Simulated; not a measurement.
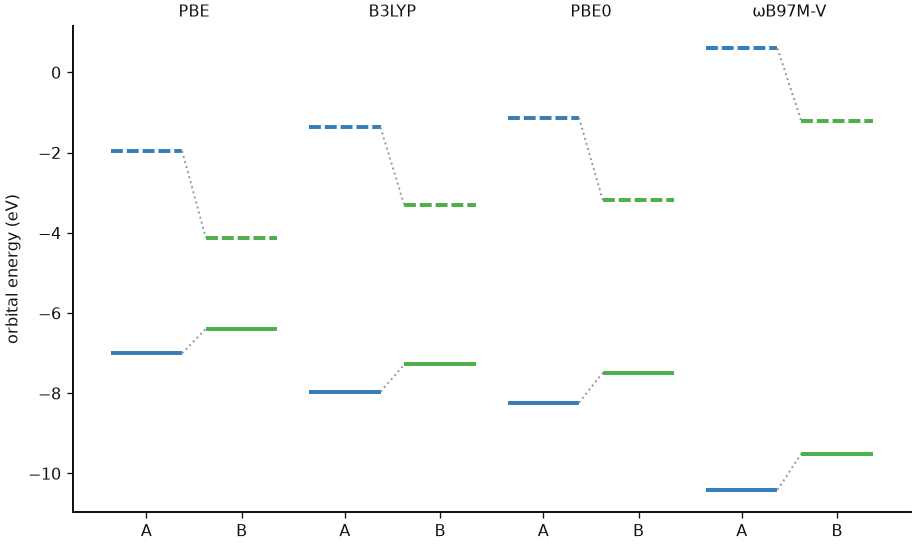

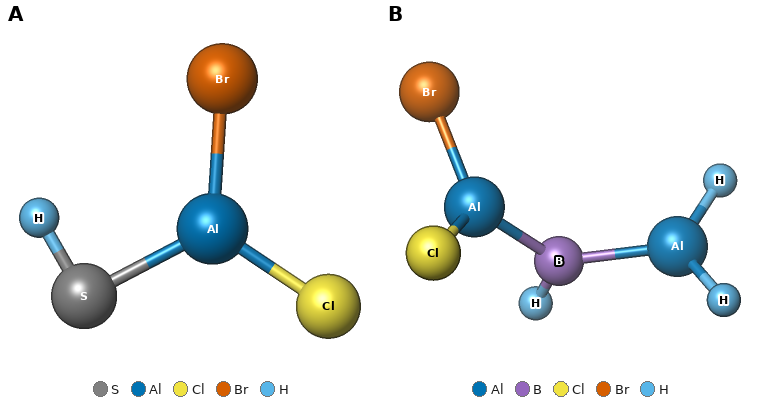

One change: A, AlHSBrCl (SMILES [SH][Al]([Cl])[Br]), becomes B, Al₂BH₃BrCl (SMILES [AlH2][BH][Al]([Cl])[Br]). SH on Al is replaced by AlBH₃ (bound through B). HOMO (solid) and LUMO (dashed) computed in def2-TZVPP at PBE0-D4/def2-TZVP geometries, both minima by their frequencies, gas phase. Empty levels above zero depend strongly on the basis.

> What does the change do to HOMO and LUMO?

PBE: the HOMO rises by 0.61 eV, the LUMO falls by 2.17 eV, and the separation goes from 5.05 to 2.26 eV. B3LYP: the HOMO rises by 0.68 eV, the LUMO falls by 1.94 eV, and the separation goes from 6.59 to 3.97 eV. PBE0: the HOMO rises by 0.75 eV, the LUMO falls by 2.06 eV, and the separation goes from 7.11 to 4.30 eV. ωB97M-V: the HOMO rises by 0.91 eV, the LUMO falls by 1.81 eV, and the separation goes from 11.01 to 8.30 eV.

> Do the functionals agree on the effect?

They agree on the direction for both levels; the HOMO shift lies between 0.61 and 0.91 eV and the LUMO shift between −2.17 and −1.81 eV, while the separations themselves differ by up to 6.0 eV between functionals.

Note: one conformer of each flexible molecule.
